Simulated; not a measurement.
# K3SF: response at fixed volumes, part 2 of 2

This session takes K3SF and sets out to find the volume at zero pressure and see how it responds at chosen volumes.

DFT LDA, scalar-relativistic, plane waves, PAW. Earlier steps stand in the parts before. This is a trial structure built by rule; it need not be a known or stable form of this composition.

## Step 7: Elastic constants at 1.042 V0

Contents of input.yaml:

```yaml
crystal:
  lattice:
    - [4.9321, 0.0, 0.0]
    - [0.0, 4.9321, 0.0]
    - [0.0, 0.0, 4.9321]
  atoms:
    - { symbol: S, position: [0.0, 0.0, 0.0] }
    - { symbol: F, position: [0.5, 0.5, 0.5] }
    - { symbol: K, position: [0.5, 0.5, 0.0] }
    - { symbol: K, position: [0.5, 0.0, 0.5] }
    - { symbol: K, position: [0.0, 0.5, 0.5] }
basis:
  ecutwfc: 420
kpoints:
  mp_grid: { grid: [6, 6, 6] }
hamiltonian:
  xc: lda
scf:
  occupations: { method: fixed }
output:
  forces: true
  stress: true
  eigenvalues: true
elastic:
  mode: relaxed_ion
  stencil: two_point
```

Started as:

```console
$ dft run input.yaml --threads 1 --pin off --max-ram 1228MiB --backend cpu --events-out ev --progress --plain --runs-dir out
```

Standard output:

```text
Warning: RAYON_NUM_THREADS=1 ignored (pool sized by the plan → 1); use --threads N
Engine: dft, aarch64-unknown-linux-gnu
Pseudopotentials: kind: paw
Pseudopotential: S, paw, valence charge 6, recommended cutoff 420 eV (normal), S.paw
Pseudopotential: F, paw, valence charge 7, recommended cutoff 420 eV (normal), F.paw
Pseudopotential: K, paw, valence charge 9, recommended cutoff 420 eV (normal), K.paw
Functional definition: SPW92
  exchange = slater_x
  correlation = pw_c
Crystal: 5 atoms, lattice volume = 119.976 Å³
Basis set: ecut = 420 eV, 2325 PW (Γ)
Bands: 25, of which v1, the nominal top of the filled ones, is band 20 counted from 1 (19 counted from 0)
Symmetry: 48 space group operations
Space group: Pm-3m (ITA 221), of the structure as read, at distance tolerance 4.9e-5 Å
k-points: 20 of 216
Non-local potential: S, projectors of the file, l = 0: 2, l = 1: 2, l = 2: 2
Non-local potential: F, projectors of the file, l = 0: 2, l = 1: 2, l = 2: 1
Non-local potential: K, projectors of the file, l = 0: 3, l = 1: 2, l = 2: 2
PAW form: soft (Blöchl's): semilocal exchange-correlation on the pseudo side does not see the compensation charge
PAW frozen core: S, regenerated for the run's functional, and the local potential with it (the file was generated under x = pbe(κ = 0.804, μ = 0.2195149727645171), c = pbe(β = 0.06672455060314922))
PAW frozen core: F, regenerated for the run's functional, and the local potential with it (the file was generated under x = pbe(κ = 0.804, μ = 0.2195149727645171), c = pbe(β = 0.06672455060314922))
PAW frozen core: K, regenerated for the run's functional, and the local potential with it (the file was generated under x = pbe(κ = 0.804, μ = 0.2195149727645171), c = pbe(β = 0.06672455060314922))
PAW one-centre angular grid: S, 110 points (default); XC on 64 Gauss nodes
PAW one-centre angular grid: F, 110 points (default); XC on 64 Gauss nodes
PAW one-centre angular grid: K, 110 points (default); XC on 64 Gauss nodes
Initial density: superposition of atomic densities (neutral atoms: chi_scale 0, normalization atom), corrected by the library's trained network
Initial wavefunctions: pseudopotential atomic-orbital guess
Functional: x = slater, c = lda
SCF iter   1: F=—  HF=-6158.057712 eV  |F-HF|=—  |Δ(HF+E_count)|=         —  Δρ=9.83e-3  dr2=1.10e-1  ethr=1.77e-3  ⟨swp⟩=4.8  Hψ=2125  notcnv=0  defer=47
preconditioner: auto → Resta (q_TF=auto, 2.272 Å⁻¹)  ε∞=2.9  [insulator: Δε(μ)=2.283 eV  Ē_g=13.962 eV  n_scr=26 (ndim 8)  ℏωp=19.2 eV  f_vac=0.000  ε∞_Penn≈2.9]
SCF iter   2: F=—  HF=-6158.028781 eV  |F-HF|=—  |Δ(HF+E_count)|=   2.89e-2  Δρ=4.05e-3  dr2=1.05e-2  ethr=2.75e-4  ⟨swp⟩=2.0  Hψ=1036  notcnv=0  defer=47
SCF iter   3: F=—  HF=-6158.026153 eV  |F-HF|=—  |Δ(HF+E_count)|=   2.63e-3  Δρ=1.79e-3  dr2=2.75e-3  ethr=2.62e-5  ⟨swp⟩=2.0  Hψ=866  notcnv=0  defer=54
SCF iter   4: F=—  HF=-6158.025475 eV  |F-HF|=—  |Δ(HF+E_count)|=   6.78e-4  Δρ=3.77e-4  dr2=1.75e-4  ethr=6.87e-6  ⟨swp⟩=2.0  Hψ=589  notcnv=0  defer=54
SCF iter   5: F=—  HF=-6158.025464 eV  |F-HF|=—  |Δ(HF+E_count)|=   1.15e-5  Δρ=1.04e-4  dr2=7.93e-6  ethr=4.37e-7  ⟨swp⟩=2.0  Hψ=600  notcnv=0  defer=24
SCF iter   6: F=—  HF=-6158.025464 eV  |F-HF|=—  |Δ(HF+E_count)|=   8.85e-8  Δρ=1.95e-5  dr2=3.65e-7  ethr=1.98e-8  ⟨swp⟩=1.8  Hψ=732  notcnv=0  defer=23
SCF iter   7: F=—  HF=-6158.025463 eV  |F-HF|=—  |Δ(HF+E_count)|=   5.97e-7  Δρ=2.82e-6  dr2=1.02e-8  ethr=9.12e-10  ⟨swp⟩=3.0  Hψ=800  notcnv=0  defer=20
SCF iter   8: F=—  HF=-6158.025463 eV  |F-HF|=—  |Δ(HF+E_count)|=  7.77e-10  Δρ=3.93e-7  dr2=2.49e-10  ethr=2.55e-11  ⟨swp⟩=3.0  Hψ=880  notcnv=0  defer=20
SCF iter   9: F=—  HF=-6158.025463 eV  |F-HF|=—  |Δ(HF+E_count)|=  2.09e-11  Δρ=6.96e-8  dr2=4.87e-12  ethr=6.22e-13 (applied; sched 1.00e-12)  ⟨swp⟩=2.0  Hψ=632  notcnv=0  defer=20
SCF iter  10: F=—  HF=-6158.025463 eV  |F-HF|=—  |Δ(HF+E_count)|=  9.09e-13  Δρ=1.56e-8  dr2=2.75e-13  ethr=1.22e-14 (applied; sched 1.00e-12)  ⟨swp⟩=2.1  Hψ=818  notcnv=0  defer=20
SCF iter  11: F=-6158.025463 eV  HF=-6158.025463 eV  |F-HF|=1.82e-12  |Δ(HF+E_count)|=  1.82e-12  Δρ=2.40e-9  dr2=5.91e-15  ethr=1.00e-12  ⟨swp⟩=10.2  Hψ=2424  notcnv=0
SCF 1 converged in 11 iterations: F = -6158.025463 eV  dr2 = 5.91e-15
Crystal: 5 atoms, lattice volume = 119.736 Å³
Symmetry: 16 space group operations
k-points: 40 of 216
Initial density: handed on by an earlier stage of this run
Initial wavefunctions: those handed on with the density
iter 1 solved again at ethr=7.39e-8 eV; its pass at ethr=3.10e-3 eV (dr2=2.96e-5 eV) is discarded
SCF iter   1: F=—  HF=-6158.026920 eV  |F-HF|=—  |Δ(HF+E_count)|=         —  Δρ=1.41e-4  dr2=2.99e-5  ethr=7.39e-8  ⟨swp⟩=2.0  Hψ=4471  notcnv=0  defer=110
preconditioner: auto → Resta (q_TF=auto, 2.273 Å⁻¹)  ε∞=2.9  [insulator: Δε(μ)=2.424 eV  Ē_g=14.047 eV  n_scr=26 (ndim 8)  ℏωp=19.2 eV  f_vac=0.000  ε∞_Penn≈2.9]
SCF iter   2: F=—  HF=-6158.026911 eV  |F-HF|=—  |Δ(HF+E_count)|=   9.36e-6  Δρ=8.59e-5  dr2=4.80e-6  ethr=7.39e-8  ⟨swp⟩=2.0  Hψ=1520  notcnv=0  defer=42
SCF iter   3: F=—  HF=-6158.026911 eV  |F-HF|=—  |Δ(HF+E_count)|=   7.71e-8  Δρ=2.92e-5  dr2=1.66e-6  ethr=1.20e-8  ⟨swp⟩=2.0  Hψ=1520  notcnv=0  defer=40
SCF iter   4: F=—  HF=-6158.026910 eV  |F-HF|=—  |Δ(HF+E_count)|=   1.61e-7  Δρ=5.63e-6  dr2=4.83e-8  ethr=4.14e-9  ⟨swp⟩=2.6  Hψ=1651  notcnv=0  defer=40
SCF iter   5: F=—  HF=-6158.026910 eV  |F-HF|=—  |Δ(HF+E_count)|=   8.79e-9  Δρ=1.23e-6  dr2=2.54e-9  ethr=1.21e-10  ⟨swp⟩=2.9  Hψ=1713  notcnv=0  defer=40
SCF iter   6: F=—  HF=-6158.026910 eV  |F-HF|=—  |Δ(HF+E_count)|=  2.97e-10  Δρ=4.63e-7  dr2=4.51e-10  ethr=6.35e-12  ⟨swp⟩=2.0  Hψ=1240  notcnv=0  defer=40
SCF iter   7: F=—  HF=-6158.026910 eV  |F-HF|=—  |Δ(HF+E_count)|=  1.07e-10  Δρ=1.17e-7  dr2=1.69e-11  ethr=1.13e-12  ⟨swp⟩=2.0  Hψ=1240  notcnv=0  defer=40
SCF iter   8: F=—  HF=-6158.026910 eV  |F-HF|=—  |Δ(HF+E_count)|=  2.73e-12  Δρ=1.35e-8  dr2=2.60e-13  ethr=4.23e-14 (applied; sched 1.00e-12)  ⟨swp⟩=2.0  Hψ=1128  notcnv=0  defer=40
SCF iter   9: F=-6158.026910 eV  HF=-6158.026910 eV  |F-HF|=9.09e-13  |Δ(HF+E_count)|=  9.09e-13  Δρ=2.80e-9  dr2=8.09e-15  ethr=1.00e-12  ⟨swp⟩=4.0  Hψ=3392  notcnv=0
SCF 2 converged in 9 iterations: F = -6158.026910 eV  dr2 = 8.09e-15
Crystal: 5 atoms, lattice volume = 120.216 Å³
Basis set: ecut = 420 eV, 2341 PW (Γ)
iter 1 solved again at ethr=4.17e-12 eV; its pass at ethr=3.10e-3 eV (dr2=1.67e-9 eV) is discarded
SCF iter   1: F=—  HF=-6158.023768 eV  |F-HF|=—  |Δ(HF+E_count)|=         —  Δρ=3.06e-6  dr2=1.42e-9  ethr=4.17e-12  ⟨swp⟩=3.7  Hψ=5043  notcnv=0  defer=42
preconditioner: auto → Resta (q_TF=auto, 2.271 Å⁻¹)  ε∞=2.9  [insulator: Δε(μ)=2.406 eV  Ē_g=14.041 eV  n_scr=26 (ndim 8)  ℏωp=19.2 eV  f_vac=0.000  ε∞_Penn≈2.9]
SCF iter   2: F=—  HF=-6158.023768 eV  |F-HF|=—  |Δ(HF+E_count)|=   1.91e-9  Δρ=1.54e-6  dr2=4.13e-10  ethr=3.56e-12  ⟨swp⟩=2.0  Hψ=1067  notcnv=0  defer=42
SCF iter   3: F=—  HF=-6158.023768 eV  |F-HF|=—  |Δ(HF+E_count)|=  7.19e-10  Δρ=3.94e-7  dr2=1.04e-10  ethr=1.03e-12  ⟨swp⟩=2.0  Hψ=1520  notcnv=0  defer=42
SCF iter   4: F=—  HF=-6158.023768 eV  |F-HF|=—  |Δ(HF+E_count)|=  2.91e-11  Δρ=3.69e-8  dr2=2.12e-12  ethr=2.60e-13 (applied; sched 1.00e-12)  ⟨swp⟩=2.0  Hψ=1525  notcnv=0  defer=42
SCF iter   5: F=—  HF=-6158.023768 eV  |F-HF|=—  |Δ(HF+E_count)|=  1.82e-12  Δρ=1.41e-8  dr2=4.14e-13  ethr=5.30e-15 (applied; sched 1.00e-12)  ⟨swp⟩=2.0  Hψ=1200  notcnv=0  defer=42
SCF iter   6: F=-6158.023768 eV  HF=-6158.023768 eV  |F-HF|=9.09e-13  |Δ(HF+E_count)|=  1.82e-12  Δρ=4.34e-9  dr2=2.01e-14  ethr=1.00e-12  ⟨swp⟩=4.0  Hψ=3391  notcnv=0
SCF 3 converged in 6 iterations: F = -6158.023768 eV  dr2 = 2.01e-14
Basis set: ecut = 420 eV, 2333 PW (Γ)
Symmetry: 8 space group operations
k-points: 52 of 216
iter 1 solved again at ethr=2.21e-8 eV; its pass at ethr=3.10e-3 eV (dr2=8.86e-6 eV) is discarded
SCF iter   1: F=—  HF=-6158.025408 eV  |F-HF|=—  |Δ(HF+E_count)|=         —  Δρ=7.21e-5  dr2=4.28e-6  ethr=2.21e-8  ⟨swp⟩=3.1  Hψ=6557  notcnv=0  defer=113
preconditioner: auto → Resta (q_TF=auto, 2.272 Å⁻¹)  ε∞=2.9  [insulator: Δε(μ)=2.417 eV  Ē_g=14.044 eV  n_scr=26 (ndim 8)  ℏωp=19.2 eV  f_vac=0.000  ε∞_Penn≈2.9]
SCF iter   2: F=—  HF=-6158.025408 eV  |F-HF|=—  |Δ(HF+E_count)|=   3.07e-7  Δρ=3.82e-5  dr2=1.43e-6  ethr=1.07e-8  ⟨swp⟩=1.0  Hψ=1248  notcnv=0  defer=55
SCF iter   3: F=—  HF=-6158.025410 eV  |F-HF|=—  |Δ(HF+E_count)|=   1.69e-6  Δρ=4.55e-6  dr2=2.22e-8  ethr=3.58e-9  ⟨swp⟩=2.1  Hψ=1648  notcnv=0  defer=54
SCF iter   4: F=—  HF=-6158.025410 eV  |F-HF|=—  |Δ(HF+E_count)|=   7.15e-9  Δρ=4.31e-6  dr2=1.28e-8  ethr=5.54e-11  ⟨swp⟩=2.2  Hψ=2022  notcnv=0  defer=54
SCF iter   5: F=—  HF=-6158.025410 eV  |F-HF|=—  |Δ(HF+E_count)|=   3.57e-9  Δρ=4.59e-7  dr2=1.28e-10  ethr=3.19e-11  ⟨swp⟩=2.0  Hψ=1976  notcnv=0  defer=54
SCF iter   6: F=—  HF=-6158.025410 eV  |F-HF|=—  |Δ(HF+E_count)|=  2.36e-11  Δρ=9.70e-8  dr2=8.05e-12  ethr=3.20e-13 (applied; sched 1.00e-12)  ⟨swp⟩=2.2  Hψ=1598  notcnv=0  defer=54
SCF iter   7: F=—  HF=-6158.025410 eV  |F-HF|=—  |Δ(HF+E_count)|=  2.73e-12  Δρ=1.09e-8  dr2=1.68e-13  ethr=2.01e-14 (applied; sched 1.00e-12)  ⟨swp⟩=2.8  Hψ=2119  notcnv=0  defer=54
SCF iter   8: F=-6158.025410 eV  HF=-6158.025410 eV  |F-HF|=0.00e0  |Δ(HF+E_count)|=  9.09e-13  Δρ=2.83e-9  dr2=1.17e-14  ethr=1.00e-12  ⟨swp⟩=3.5  Hψ=3655  notcnv=0
SCF 4 converged in 8 iterations: F = -6158.025410 eV  dr2 = 1.17e-14
iter 1 solved again at ethr=9.59e-12 eV; its pass at ethr=3.10e-3 eV (dr2=3.84e-9 eV) is discarded
SCF iter   1: F=—  HF=-6158.025410 eV  |F-HF|=—  |Δ(HF+E_count)|=         —  Δρ=4.08e-6  dr2=3.00e-9  ethr=9.59e-12  ⟨swp⟩=2.9  Hψ=5980  notcnv=0  defer=55
SCF iter   2: F=—  HF=-6158.025410 eV  |F-HF|=—  |Δ(HF+E_count)|=  1.58e-10  Δρ=1.77e-6  dr2=8.40e-10  ethr=7.51e-12  ⟨swp⟩=2.0  Hψ=1976  notcnv=0  defer=55
SCF iter   3: F=—  HF=-6158.025410 eV  |F-HF|=—  |Δ(HF+E_count)|=  1.57e-10  Δρ=8.50e-7  dr2=1.02e-10  ethr=2.10e-12  ⟨swp⟩=2.0  Hψ=1921  notcnv=0  defer=55
SCF iter   4: F=—  HF=-6158.025410 eV  |F-HF|=—  |Δ(HF+E_count)|=  6.28e-11  Δρ=2.44e-8  dr2=4.14e-13  ethr=2.54e-13 (applied; sched 1.00e-12)  ⟨swp⟩=2.0  Hψ=1976  notcnv=0  defer=55
SCF iter   5: F=-6158.025410 eV  HF=-6158.025410 eV  |F-HF|=9.09e-13  |Δ(HF+E_count)|=  1.82e-12  Δρ=7.33e-9  dr2=7.20e-14  ethr=1.00e-12  ⟨swp⟩=4.0  Hψ=3820  notcnv=0
SCF 5 converged in 5 iterations: F = -6158.025410 eV  dr2 = 7.20e-14
SCF converged after 11 iterations
Free energy (F): -6158.025463 eV
Harris-Foulkes:  -6158.025463 eV  (|F-HF|=1.82e-12)
Internal energy: -6158.025463 eV  (E = F + TS)
E sigma→0 (E₀):  -6158.025463 eV
Fermi energy:    4.268505 eV
--- Per-component energies (eV) ---
  E_band       = -331.996326
  E_kinetic    = 1075.864453
  E_local      = -2543.197672  (includes V_loc(G=0)·N_el)
  E_nonlocal   = 151.364944
  E_hartree    = 914.949156
  E_xc         = -574.978096
  E_vxc        = -681.685951  (∫ρ·V_xc dr)
  E_paw        = -2984.480271  (= ΣΔE_a)
  E_vpaw       = -164.242434  (= ΣTr[D̂ρ^β])
  E_aug_tail   = 0.002025  (compensation charges beyond the density's cutoff)
  E_ewald      = -2198.588950
  E_core_change = 1.038949  (= ΣΔE_core)
  E_smearing   = -0.000000  (= −TS)
  E_closure    = -0.000000  (closes the sum)
  Σ components = -6158.025463   (vs F -6158.025463, Δ=0.00e0)
--- Forces (eV/Å), atoms counted from 1 ---
  atom   1  S      0.00000000    -0.00000000     0.00000000
  atom   2  F      0.00000000     0.00000000    -0.00000000
  atom   3  K      0.00000000     0.00000000    -0.00000000
  atom   4  K      0.00000000    -0.00000000     0.00000000
  atom   5  K      0.00000000     0.00000000     0.00000000
  max |Σ_I F_I| component: 1.15e-28 eV/Å
--- Stress (GPa, compression-positive) ---
       -1.050056       0.000000      -0.000000
        0.000000      -1.050056       0.000000
        0.000000       0.000000      -1.050056
  P = ⅓ Tr σ = -1.0501 GPa (-10.501 kbar)
--- Band table (eV; the first three rows and the last of 20) ---
  k-point 0: bands = ["-25.0971", "-24.8805", "-24.8805", "-18.2663", "-9.1981", "-9.1981", "-9.1981", "-8.5821", "-8.5821", "-8.5821", "-8.4221", "-8.4221", "-8.4221", "-5.4840", "0.2156", "0.2156", "0.2156", "4.2685", "4.2685", "4.2685", "6.6858", "8.0043", "8.0043", "9.0142", "9.0142"]
  k-point 1: bands = ["-25.0837", "-24.8913", "-24.8803", "-18.2859", "-9.1715", "-9.1715", "-9.1115", "-8.5934", "-8.5934", "-8.5882", "-8.4479", "-8.4397", "-8.4397", "-5.4427", "0.0322", "0.2047", "0.2047", "3.8978", "4.2185", "4.2185", "7.1248", "8.2245", "8.4038", "9.1305", "9.2844"]
  k-point 2: bands = ["-25.0503", "-24.9195", "-24.8799", "-18.3245", "-9.1091", "-9.1091", "-8.9273", "-8.6316", "-8.6316", "-8.6005", "-8.5037", "-8.4683", "-8.4683", "-5.3607", "-0.3261", "0.1833", "0.1833", "3.3667", "4.1247", "4.1247", "7.8849", "8.7769", "9.3223", "9.4368", "10.0133"]
  k-point 19: bands = ["-24.9394", "-24.9394", "-24.9394", "-18.5054", "-8.9897", "-8.9897", "-8.9897", "-8.7638", "-8.4121", "-8.4121", "-8.3613", "-8.3613", "-8.3613", "-5.3875", "-0.6345", "-0.6345", "-0.6345", "3.8818", "3.8818", "3.8818", "8.6552", "8.6552", "8.6552", "9.8985", "11.4791"]
--- Elastic constants: 2 strain directions × 2 members + reference (group order 48) ---
  dense FFT box of the reference and of every strained cell: 36×36×36
  strains applied: 11, 23; error gains: componentwise 1.00 (the most a stress slope's error grows in a printed constant), spectral 1.73 (1 for all six strains in a standard setting)
  C = ∂σ_k/∂η_j (tension-positive GPa; Voigt order 11 22 33 23 13 12):
        66.217      8.388      8.388     -0.000     -0.000     -0.000
         8.388     66.217      8.388     -0.000     -0.000     -0.000
         8.388      8.388     66.217     -0.000     -0.000     -0.000
         0.000      0.000     -0.000     11.281     -0.000     -0.000
         0.000      0.000     -0.000      0.000     11.281      0.000
        -0.000     -0.000     -0.000      0.000      0.000     11.281
  reference stress σ⁰ (GPa):      1.050      1.050      1.050     -0.000      0.000     -0.000
  C* (energy form; C + prestress term) asymmetry max|C*_kj − C*_jk| = 1.776e-15 GPa — a small one proves nothing (zero by symmetry where the batch's group is 432, −43m or m−3m); a large one is finite-difference/SCF noise where every solve meets its electron count
  moduli (Voigt/Reuss/Hill, GPa): K = 27.66/27.66/27.66   G = 18.33/14.92/16.63   E = 41.56   ν = 0.250
  mechanically stable: yes (min eigenvalue of sym C = 11.28 GPa)
  strain η (Voigt 11):  stress-route row diagonal C_11 = 66.22 GPa, energy-path curvature d²(F+E_count+ΔE)/dδ²/Ω₀ = 66.55 GPa
         δ    σ_11 (GPa)             F (eV)   n_scf  n_hpsi   n_pw
    -2.000e-3       0.9163       -6158.0269105       9   18609   2360   relax 0 steps, max|allowed force component| 2.48e-30 eV/Å
     2.000e-3       1.1811       -6158.0237679       6   14482   2366   relax 0 steps, max|allowed force component| 3.63e-30 eV/Å
  strain η (Voigt 23):  stress-route row diagonal C_44 = 11.28 GPa, energy-path curvature d²(F+E_count+ΔE)/dδ²/Ω₀ = 10.91 GPa
         δ    σ_23 (GPa)             F (eV)   n_scf  n_hpsi   n_pw
    -2.000e-3      -0.0226       -6158.0254099       8   21779   2364   relax 0 steps, max|allowed force component| 3.91e-29 eV/Å
     2.000e-3       0.0226       -6158.0254099       5   16627   2364   relax 0 steps, max|allowed force component| 1.29e-29 eV/Å
```

It took 62 s on 1 thread of Arm Neoverse N1, shared host; peak memory 0.42 GiB.

The cell stands under -1.1 GPa, so these are stress–strain coefficients at that pressure.

What follows for a polycrystal (Hill averages; density 2.330 g/cm³):

| quantity | value |
| --- | --- |
| bulk modulus B | 27.7 GPa |
| shear modulus G | 16.6 GPa |
| B/G | 1.66 |
| universal anisotropy index | 1.14 |
| sound speeds v_l, v_t | 4625, 2671 m/s |
| Debye temperature Θ | 306 K |

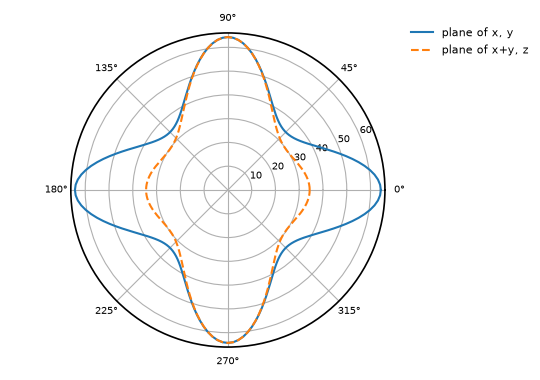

Young's modulus (GPa, as the radius) by direction in planes through the Cartesian axes; the angle runs from the first direction named to the second, and planes that repeat another are left out.

## Step 8: What came out

This closing draws on all 2 parts.

```
                                            quantity                     value
reference volume V0, last point of the coarse search  23.03 Å³/atom at 0.2 GPa
                           pressure, gap at 1.042 V0         -1.1 GPa, 2.42 eV
             C11, C12, C44 (relaxed-ion at 1.042 V0)             66, 8, 11 GPa
            B, G, E (Hill) (relaxed-ion at 1.042 V0)            28, 17, 42 GPa
             Poisson ratio (relaxed-ion at 1.042 V0)                      0.25
                       Debye temperature at 1.042 V0                     306 K
```

**Reading.** It is stable against strain at 1.042 V0: the least eigenvalue of C is 11 GPa. By Pugh's rule of thumb B/G = 1.66 (under 1.75) points to a brittle solid; Young's modulus ranges from about 30 to 64 GPa with direction.

These are semilocal Kohn-Sham gaps, which aren't the measured quantity. Such gaps usually fall short of the measured ones.
